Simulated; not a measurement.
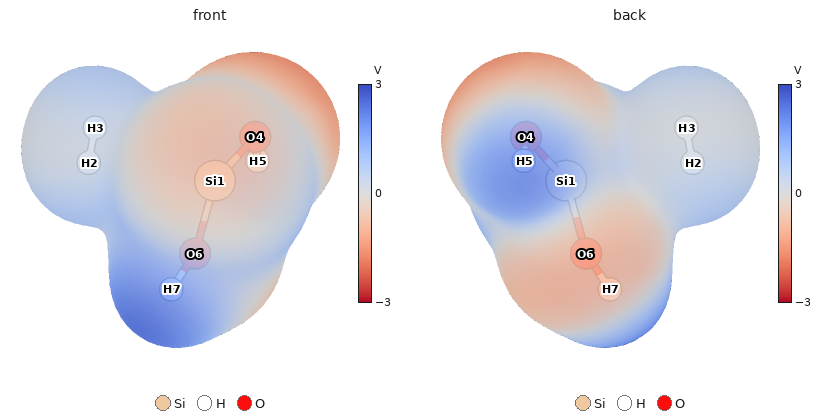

*H₂O₂Si···H₂. The electrostatic potential painted on the density surface at 0.002 e/bohr³, seen from the front and from behind; the colour scale runs from red (negative) to blue (positive).*

Not at a stationary point (largest force 1.8 eV/Å).

Theory: RKS BLYP-D4/def2-SVP.

Input file:

```
crystal:
  periodic: [false, false, false]
  atoms:
    - { symbol: Si, position_ang: [0.0, 0.0, 0.0] }
    - { symbol: H, position_ang: [0.9994, 0.0, 1.3254] }
    - { symbol: H, position_ang: [1.5827, 0.0, 0.5009] }
    - { symbol: O, position_ang: [-0.7913, 1.3709, -0.5594] }
    - { symbol: H, position_ang: [-1.7491, 1.1401, -0.7818] }
    - { symbol: O, position_ang: [-0.7913, -1.3709, -0.5594] }
    - { symbol: H, position_ang: [-1.2459, -1.8365, 0.2129] }
basis:
  gaussian: { orbitals: def2-SVP }
hamiltonian:
  xc: blyp
  dispersion: d4
relax:
  f_tol: 0.15
  max_steps: 25
  restrain:
    - { distance: [1, 2], at: 0.66, k: 30.0 }
    - { distance: [0, 1], at: 2.66, k: 30.0 }
    - { distance: [0, 2], at: 2.66, k: 30.0 }
output:
  orbitals: {}
```

Run with:

```sh
dft run input.yaml --threads 1 --pin off --max-ram 2048MiB --backend cpu --events-out ev --progress --plain --runs-dir out
```

The fields are those of the run's last geometry, not of the input's.

Question: Describe the electrostatic potential map.

Answer: The most negative region (about −1.5 V) lies over O4, the most positive (about +2.4 V) over H7. O4 is a likely acceptor of a hydrogen bond.

Time and hardware: the BLYP-D4/def2-SVP relaxation behind this (7 atoms in its input) took 24 s of wall time on one thread of Intel Xeon Platinum 8488C (Sapphire Rapids), with a peak memory of 0.13 GiB. The host was shared, so the time is rough. The program was a development build.
